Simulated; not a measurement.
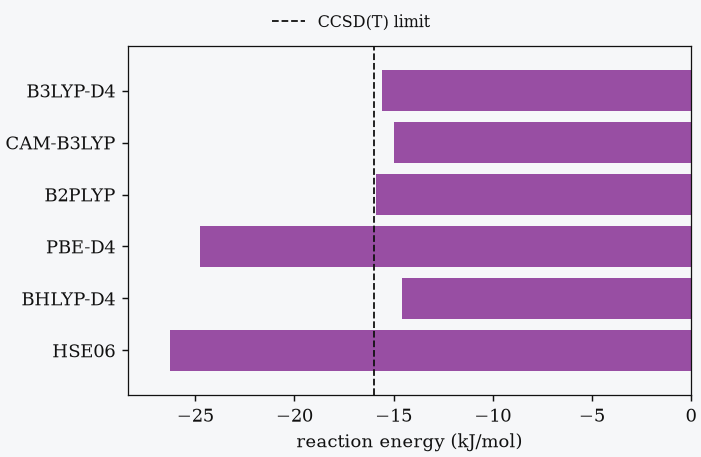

Electronic reaction energy of CH₆AlFSi (F[CH]([AlH2])[SiH3]) → CH₆AlFSi (F[CH2][AlH][SiH3]) (SMILES in brackets) at several levels (functionals in def2-TZVPP unless a basis is named), isolated molecules at PBE0-D4 triple-zeta geometries, minima by their frequencies, no zero-point or thermal terms. The line is frozen-core CCSD(T) at the basis limit (MP2 extrapolated from triple and quadruple zeta, plus CCSD(T) less MP2 in a smaller set). B2PLYP holds a correlation term that converges slowly with the basis, so part of the distance to the limit is basis error. No dispersion term is added to CAM-B3LYP, B2PLYP and HSE06.

Q: What do zero-point energy and temperature add?

A: Zero-point change 8.3 kJ/mol; at 298.15 K and 1 bar the CCSD(T) limit plus thermal terms gives an enthalpy of reaction of −6.7 and a free energy of −12.3 kJ/mol (harmonic PBE0-D4 modes, ideal gas).

Q: Give the values.

A:
| level | kJ/mol | less CCSD(T) limit |
| --- | --- | --- |
| B3LYP-D4 | −15.6 | 0.4 |
| CAM-B3LYP | −15.0 | 1.0 |
| B2PLYP | −15.9 | 0.1 |
| PBE-D4 | −24.8 | −8.8 |
| BHLYP-D4 | −14.6 | 1.4 |
| HSE06 | −26.3 | −10.3 |
| CCSD(T) limit | −16.0 | 0.0 |

Note: one conformer of each flexible molecule.
